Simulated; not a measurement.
## EuSb: geometry relaxation (part 1 of 2)

EuSb (P6₃mc, 4 atoms in the cell), computed with DFT PBE+U, scalar-relativistic, plane waves, PAW, Ueff = 6 eV on Eu f, spin-polarised.

The structure was built on a prototype by a generator; it need not be a known phase. It belongs to a series of runs on one base structure; here: volume 46.847 Å³/atom. Figures and captions count atoms from 1; the log counts them from 0 in places.

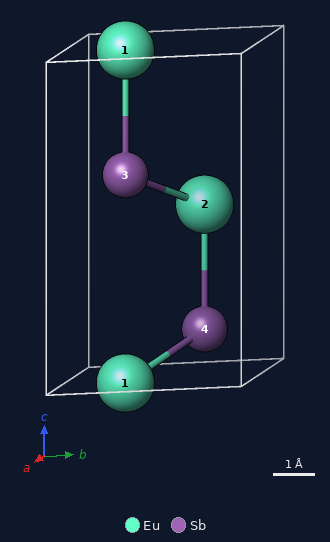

Fig. 1: The input geometry (ball-and-stick view of the cell of the calculation, seen slightly off an axis; atoms are numbered from 1 in the order of the input). An atom can appear more than once, as a periodic image.

### Summary

- outcome: converged
- space group (tolerance 0.01 Å): P6₃mc (186)
- electrons treated: 64
- free energy: −30502.4544 eV
- Fermi energy: 5.249 eV
- gap on the k-point mesh: none (metallic)
- net moment of the cell: 16.00 μB
- integrated absolute moment: 16.01 μB
- pressure: 2.28 GPa
- final volume: 187.39 Å³
- largest force (length of the vector) at the end: 0.023 eV/Å
- final cell: a = 5.093 Å, b = 5.093 Å, c = 8.341 Å, α = 90.00°, β = 90.00°, γ = 120.00°
- hardware: 2 threads of Arm Neoverse V2, 24 GiB of memory available, shared host
- wall time: 28 s (CPU time 52 s)
- peak memory: 0.59 GiB

### Remarks

DFT+U on an f shell has many self-consistent states, and spin–orbit coupling is left out here.

### Input
```yaml
crystal:
  lattice:
    - [5.0931567931, 0.0, 0.0]
    - [-2.5465783966, 4.4108031683, 0.0]
    - [0.0, 0.0, 8.341414899]
  atoms:
    - { symbol: Eu, position: [0.6666666667, 0.3333333333, 0.0], spin: 7.68 }
    - { symbol: Eu, position: [0.3333333333, 0.6666666667, 0.5], spin: 7.68 }
    - { symbol: Sb, position: [0.6666666667, 0.3333333333, 0.6252] }
    - { symbol: Sb, position: [0.3333333333, 0.6666666667, 0.1252] }
basis:
  ecutwfc: 420
  ecutrho_ratio: 4
kpoints:
  mp_grid: { grid: [4, 4, 4] }
hamiltonian:
  xc: pbe
  hubbard:
    sites:
      - { species: Eu, l: f, u_eff: 6.0, starting_ns: start.occupation_matrices }
    ns_hold: { iters: 6 }
scf:
  occupations: { method: gaussian, width: 0.05 }
  lower_state_search: "off"
output:
  forces: true
  stress: true
  eigenvalues: true
  populations: true
magnetization:
  spin_polarized: true
relax:
  f_tol: 0.04
  max_steps: 40
  cell: { stress_tol: 0.4, fix: [volume] }
```

Launched with:
```bash
dft run input.yaml --threads 2 --pin off --max-ram 2662MiB --backend cpu --events-out ev --progress --plain --runs-dir out
```

### Output
```
Eu: projections on atomic orbitals take those of the free atom [Kr 4d10] 4f7 5s2 5p6 5d0 6s2, of charge +0.00 (hamiltonian.pseudopotentials.projection_atoms); the dataset's partial waves leave at most 1.0e-3 of an orbital's norm unspanned inside its sphere
Sb: projections on atomic orbitals take those of the free atom [Kr] 4d10 5s2 5p3, of charge +0.00 (hamiltonian.pseudopotentials.projection_atoms); the dataset's partial waves leave at most 3.6e-6 of an orbital's norm unspanned inside its sphere
hamiltonian.hubbard.sites[].starting_ns: atoms 0, 1 take their starting occupation matrices from start.occupation_matrices, whose run converged (SHA-256 )
Engine: dft, aarch64-unknown-linux-gnu
Pseudopotentials: kind: paw
Pseudopotential: Eu, paw, valence charge 17, recommended cutoff 420 eV (normal), Eu.paw
Pseudopotential: Sb, paw, valence charge 15, recommended cutoff 420 eV (normal), Sb.paw
Functional definition: PBE
  parameter kappa = 0.804
  parameter beta = 0.06672455060314922
  exchange = pbe_x(kappa = kappa, mu = beta*pi^2/3)
  correlation = pbe_c(beta = beta)
Crystal: 4 atoms, lattice volume = 187.389 Å³
Basis set: ecut = 420 eV, 3693 PW (Γ), exchange–correlation on 72×72×120 points (8 copies of the dense FFT grid, shifted against one another)
Bands: 48, of which v1, the nominal top of the filled ones, is band 32 counted from 1 (31 counted from 0)
Symmetry: 12 space group operations
Space group: P63mc (ITA 186), of the structure as read, at distance tolerance 5.7e-5 Å
Magnetic group: BNS 186.203 (UNI 1433), of the structure as read, at distance tolerance 5.7e-5 Å
k-points: 12 of 64 (time reversal used)
Non-local potential: Eu, projectors of the file, l = 0: 3, l = 1: 2, l = 2: 2, l = 3: 3
Non-local potential: Sb, projectors of the file, l = 0: 2, l = 1: 2, l = 2: 2, l = 3: 2
PAW form: soft (Blöchl's): semilocal exchange-correlation on the pseudo side does not see the compensation charge
PAW one-centre angular grid: Eu, 590 points (default); XC on 64 Gauss nodes
PAW one-centre angular grid: Sb, 590 points (default); XC on 64 Gauss nodes
Initial density: superposition of atomic densities (chi_scale 0.1, normalization cell)
Starting moments: Σ|m| = 15.36 μB on 2 of 4 sites
Initial wavefunctions: pseudopotential atomic-orbital guess
Functional: x = pbe(κ = 0.804, μ = 0.2195149727645171), c = pbe(β = 0.06672455060314922)
SCF iter   1: F=—  HF=-30499.272342 eV  |F-HF|=—  |Δ(HF+E_count)|=         —  Δρ=2.01e-1 (↑2.01e-1 ↓1.48e-1)  dr2=6.54e0  dr2_m=5.21e1  M=16.000 μB ∫|m|=16.000 μB  β_m=1.00  ethr=3.10e-3  ⟨swp⟩=7.2  Hψ=4334  notcnv=0
preconditioner: auto → Kerker (q_TF=auto, 2.281 Å⁻¹)  [metal: Δε(μ)=0.002 eV  Ē_g=7.678 eV  σ=0.050 eV  W_gap=0.02  n_scr=36 (ndim 8)  ℏωp=14.4 eV  f_vac=0.039  D(μ)=10.93/eV (n_scr^D=110)]
spin=Collinear: Kerker preconditioning applied to the charge; magnetization (m = ρ↑ − ρ↓) channel mixes plain (no charge-response kernel on spin).
SCF iter   2: F=—  HF=-30488.174098 eV  |F-HF|=—  |Δ(HF+E_count)|=    1.11e1  Δρ=3.98e-2 (↑3.98e-2 ↓1.49e-2)  dr2=2.20e0  dr2_m=1.15e0  M=16.000 μB ∫|m|=16.002 μB  β_m=1.00  ethr=3.10e-3  ⟨swp⟩=4.8  Hψ=3063  notcnv=0  defer=109
SCF iter   3: F=—  HF=-30492.216434 eV  |F-HF|=—  |Δ(HF+E_count)|=    4.04e0  Δρ=8.36e-3 (↑8.36e-3 ↓4.17e-3)  dr2=5.80e-1  dr2_m=1.50e-2  M=16.000 μB ∫|m|=16.004 μB  β_m=1.00  ethr=3.10e-3  ⟨swp⟩=4.6  Hψ=2715  notcnv=0  defer=115
SCF iter   4: F=—  HF=-30496.455741 eV  |F-HF|=—  |Δ(HF+E_count)|=    4.24e0  Δρ=8.87e-3 (↑8.87e-3 ↓3.11e-3)  dr2=1.63e-1  dr2_m=2.27e-2  M=16.000 μB ∫|m|=16.004 μB  β_m=0.30  ethr=9.06e-4  ⟨swp⟩=5.0  Hψ=2921  notcnv=0  defer=110
SCF iter   5: F=—  HF=-30499.895099 eV  |F-HF|=—  |Δ(HF+E_count)|=    3.44e0  Δρ=3.66e-3 (↑2.85e-3 ↓3.66e-3)  dr2=2.42e-2  dr2_m=9.29e-3  M=16.000 μB ∫|m|=16.006 μB  β_m=1.00  ethr=2.55e-4  ⟨swp⟩=3.6  Hψ=2137  notcnv=0  defer=108
SCF iter   6: F=—  HF=-30501.268965 eV  |F-HF|=—  |Δ(HF+E_count)|=    1.37e0  Δρ=5.96e-3 (↑5.96e-3 ↓1.54e-3)  dr2=4.53e-2  dr2_m=2.15e-2  M=16.000 μB ∫|m|=16.004 μB  β_m=0.30  ethr=3.78e-5  ⟨swp⟩=4.9  Hψ=2687  notcnv=0  defer=108
SCF iter   7: F=—  HF=-30501.945844 eV  |F-HF|=—  |Δ(HF+E_count)|=   6.77e-1  Δρ=2.28e-3 (↑1.91e-3 ↓2.28e-3)  dr2=8.40e-3  dr2_m=4.07e-3  M=16.000 μB ∫|m|=16.005 μB  β_m=1.00  ethr=3.78e-5  ⟨swp⟩=4.0  Hψ=2441  notcnv=0  defer=108
Mixer restart at iter 7: flushing history
SCF iter   8: F=—  HF=-30502.211648 eV  |F-HF|=—  |Δ(HF+E_count)|=         —  Δρ=7.53e-4 (↑7.53e-4 ↓5.49e-4)  dr2=4.06e-4  dr2_m=6.42e-4  M=16.000 μB ∫|m|=16.004 μB  β_m=1.00  ethr=1.31e-5  ⟨swp⟩=2.9  Hψ=2304  notcnv=0  defer=107
SCF iter   9: F=—  HF=-30502.339250 eV  |F-HF|=—  |Δ(HF+E_count)|=   1.28e-1  Δρ=3.52e-4 (↑3.52e-4 ↓3.51e-4)  dr2=6.49e-4  dr2_m=4.69e-5  M=16.000 μB ∫|m|=16.004 μB  β_m=0.30  ethr=6.34e-7  ⟨swp⟩=2.5  Hψ=2171  notcnv=0  defer=106
Mixer restart at iter 9: flushing history
spin-set hold released at iteration 9 (site moments contracting): the magnetisation degrees of freedom join the quasi-Newton model from the next iteration; the mixer history was flushed
SCF iter  10: F=—  HF=-30502.396493 eV  |F-HF|=—  |Δ(HF+E_count)|=   5.72e-2  Δρ=4.46e-4 (↑2.83e-4 ↓4.46e-4)  dr2=5.98e-4  dr2_m=9.37e-5  M=16.000 μB ∫|m|=16.004 μB  β_m=0.65  ethr=6.34e-7  ⟨swp⟩=2.1  Hψ=2009  notcnv=0  defer=106
SCF iter  11: F=—  HF=-30502.454438 eV  |F-HF|=—  |Δ(HF+E_count)|=   5.79e-2  Δρ=6.29e-4 (↑6.29e-4 ↓2.23e-4)  dr2=2.78e-4  dr2_m=3.04e-4  M=16.000 μB ∫|m|=16.004 μB  β_m=0.62  ethr=6.34e-7  ⟨swp⟩=3.3  Hψ=2726  notcnv=0  defer=106
SCF iter  12: F=—  HF=-30502.454359 eV  |F-HF|=—  |Δ(HF+E_count)|=   7.95e-5  Δρ=1.48e-4 (↑1.25e-4 ↓1.48e-4)  dr2=4.82e-5  dr2_m=2.81e-5  M=16.000 μB ∫|m|=16.004 μB  β_m=0.73  ethr=4.34e-7  ⟨swp⟩=2.2  Hψ=1991  notcnv=0  defer=106
SCF iter  13: F=—  HF=-30502.454398 eV  |F-HF|=—  |Δ(HF+E_count)|=   3.91e-5  Δρ=6.13e-5 (↑6.13e-5 ↓4.38e-5)  dr2=2.19e-5  dr2_m=3.06e-6  M=16.000 μB ∫|m|=16.004 μB  β_m=0.87  ethr=7.52e-8  ⟨swp⟩=2.0  Hψ=1768  notcnv=0  defer=106
SCF iter  14: F=—  HF=-30502.454429 eV  |F-HF|=—  |Δ(HF+E_count)|=   3.10e-5  Δρ=1.92e-5 (↑1.76e-5 ↓1.92e-5)  dr2=8.24e-6  dr2_m=9.79e-9  M=16.000 μB ∫|m|=16.004 μB  β_m=0.93  ethr=3.42e-8  ⟨swp⟩=2.3  Hψ=1480  notcnv=0  defer=106
SCF iter  15: F=—  HF=-30502.454443 eV  |F-HF|=—  |Δ(HF+E_count)|=   1.46e-5  Δρ=5.51e-6 (↑5.51e-6 ↓5.19e-6)  dr2=4.05e-7  dr2_m=1.40e-8  M=16.000 μB ∫|m|=16.004 μB  β_m=0.97  ethr=1.29e-8  ⟨swp⟩=2.0  Hψ=1391  notcnv=0  defer=106
SCF iter  16: F=-30502.454443 eV  HF=-30502.454443 eV  |F-HF|=1.03e-8  |Δ(HF+E_count)|=   2.26e-7  Δρ=2.62e-6 (↑2.11e-6 ↓2.62e-6)  dr2=9.97e-8  dr2_m=9.37e-10  M=16.000 μB ∫|m|=16.004 μB  ethr=1.56e-10  ⟨swp⟩=18.2  Hψ=8332  notcnv=0
SCF 1 converged in 16 iterations: F = -30502.454443 eV  dr2 = 9.97e-8
  greatest PAW one-centre occupation: 1.000 electrons in one spin orbital (limit 2), on the Eu atom at site 1 (counted from 0), in its partial waves of l = 0
relax step   1: F+E_penalty+E_count = -30502.45444348 eV  Δ(F+E_penalty+E_count) = +0.000e0 eV  max|allowed force component| = 2.271e-2 eV/Å  Δτ_max = 0.0000 Å  P = +2.281 GPa  Ω = 187.389 Å³  fix = [volume]  reactions: volume +2.281 GPa  (16 SCF iters, dr2 threshold 1.00e-7 eV, accepted)
Initial density: handed on by an earlier stage of this run
Starting moments: Σ|m| = 15.36 μB on 2 of 4 sites; this step starts from the density that it was given
Initial wavefunctions: pseudopotential atomic-orbital guess (no wavefunctions were taken with the density)
iter 1 solved again at ethr=3.08e-7 eV; its pass at ethr=3.10e-3 eV (dr2=1.97e-4 eV) is discarded
SCF iter   1: F=—  HF=-30502.454443 eV  |F-HF|=—  |Δ(HF+E_count)|=         —  Δρ=2.78e-6 (↑2.41e-6 ↓2.78e-6)  dr2=1.24e-7  dr2_m=9.35e-10  M=16.000 μB ∫|m|=16.004 μB  β_m=0.30  ethr=3.08e-7  ⟨swp⟩=4.7  Hψ=9114  notcnv=0
eigensolver tolerance schedule: the retry pair's looser diagonalisation over-reported the residual by 1593.70 of it (diagonalisation noise at 0.19 of the residual, at the tolerance the schedule requests for it); recorded, not acted on — ethr = c·dr2/N_el stays at c = 1.0e-1
preconditioner: auto → Kerker (q_TF=auto, 2.281 Å⁻¹)  [metal: Δε(μ)=0.018 eV  Ē_g=10.109 eV  σ=0.050 eV  W_gap=0.20  n_scr=36 (ndim 8)  ℏωp=15.8 eV  f_vac=0.136  D(μ)=10.21/eV (n_scr^D=98)]
spin=Collinear: Kerker preconditioning applied to the charge; magnetization (m = ρ↑ − ρ↓) channel mixes plain (no charge-response kernel on spin).
SCF iter   2: F=—  HF=-30502.454443 eV  |F-HF|=—  |Δ(HF+E_count)|=   2.90e-7  Δρ=2.17e-6 (↑1.77e-6 ↓2.17e-6)  dr2=7.04e-8  dr2_m=6.21e-10  M=16.000 μB ∫|m|=16.004 μB  β_m=0.60  ethr=1.93e-10  ⟨swp⟩=2.9  Hψ=2355  notcnv=0
SCF iter   3: F=—  HF=-30502.454443 eV  |F-HF|=—  |Δ(HF+E_count)|=   2.35e-8  Δρ=1.19e-6 (↑1.07e-6 ↓1.19e-6)  dr2=2.72e-8  dr2_m=1.59e-10  M=16.000 μB ∫|m|=16.004 μB  β_m=0.70  ethr=1.10e-10  ⟨swp⟩=2.0  Hψ=1468  notcnv=0
SCF iter   4: F=—  HF=-30502.454444 eV  |F-HF|=—  |Δ(HF+E_count)|=   8.80e-9  Δρ=5.99e-7 (↑5.99e-7 ↓4.32e-7)  dr2=3.80e-9  dr2_m=4.74e-11  M=16.000 μB ∫|m|=16.004 μB  β_m=0.85  ethr=4.26e-11  ⟨swp⟩=2.0  Hψ=1495  notcnv=0
SCF iter   5: F=—  HF=-30502.454444 eV  |F-HF|=—  |Δ(HF+E_count)|=   2.09e-9  Δρ=2.71e-7 (↑2.71e-7 ↓2.15e-7)  dr2=6.75e-10  dr2_m=2.31e-11  M=16.000 μB ∫|m|=16.004 μB  β_m=0.92  ethr=5.94e-12  ⟨swp⟩=2.0  Hψ=1540  notcnv=0
SCF iter   6: F=—  HF=-30502.454444 eV  |F-HF|=—  |Δ(HF+E_count)|=  8.37e-10  Δρ=2.20e-7 (↑2.20e-7 ↓1.16e-7)  dr2=1.99e-10  dr2_m=1.87e-11  M=16.000 μB ∫|m|=16.004 μB  β_m=0.80  ethr=1.06e-12  ⟨swp⟩=2.5  Hψ=1799  notcnv=0
SCF iter   7: F=-30502.454444 eV  HF=-30502.454444 eV  |F-HF|=6.91e-11  |Δ(HF+E_count)|=  2.22e-10  Δρ=5.84e-8 (↑5.84e-8 ↓5.59e-8)  dr2=4.06e-11  dr2_m=8.06e-13  M=16.000 μB ∫|m|=16.004 μB  ethr=1.00e-12  ⟨swp⟩=4.1  Hψ=3830  notcnv=0
SCF 2 converged in 7 iterations: F = -30502.454444 eV  dr2 = 4.06e-11
  greatest PAW one-centre occupation: 1.000 electrons in one spin orbital (limit 2), on the Eu atom at site 0 (counted from 0), in its partial waves of l = 0
relax step   2: F+E_penalty+E_count = -30502.45444351 eV  Δ(F+E_penalty+E_count) = -2.972e-8 eV  max|allowed force component| = 2.270e-2 eV/Å  Δτ_max = 0.0000 Å  P = +2.280 GPa  Ω = 187.389 Å³  fix = [volume]  reactions: volume +2.280 GPa  stress off target by 7.38e-2 GPa on what of the cell is left free  SCF on the basis re-selected at this cell (its energy is not comparable with the rows above)  (7 SCF iters)
```
